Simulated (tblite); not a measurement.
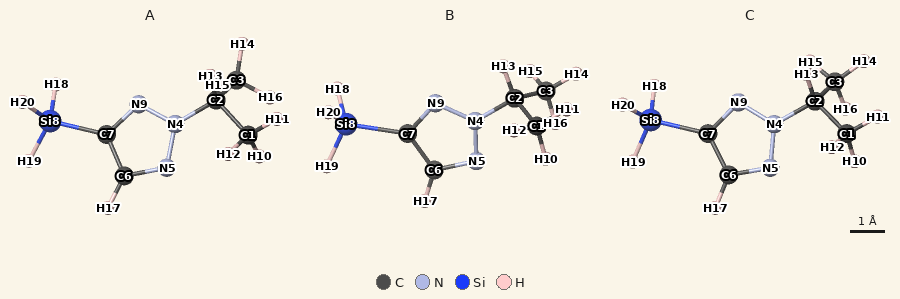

3 geometries from one relaxation of C₅H₁₁N₃Si, in shuffled order. Style: ball-and-stick. Shown at a tilt.

These are results of tblite 0.8.0, GFN2-xTB geometry optimisation, gas phase, not measurements. 

> Put them in the order of the run, from the start to the converged end.

A, C, B. They are steps 0, 75, 175, at +70.3 kJ/mol, +3.22 kJ/mol relative to the last. H14 moves most after the best rigid fit: 1.37 Å. Largest moves by element: H 1.37 Å, N 0.97 Å, C 0.88 Å, Si 0.45 Å. Near-neighbour distances that change, for instance: C3–H16 1.140 → 1.087 Å, C1–H12 1.117 → 1.088 Å, C1–H10 1.114 → 1.087 Å, N5–C6 1.349 → 1.322 Å. Among the angles between lasting bonds that change: N5–N4–N9 107.6° → 114.9°, C2–N4–N5 128.9° → 122.5°, C2–C1–H12 104.9° → 110.5°. Among other motions, torsion angles change about C2–C3 by about 60°, C2–N4 by about 55°, C7–Si8 by about 30°. The energy falls by 70.3 kJ/mol in 175 geometry steps.
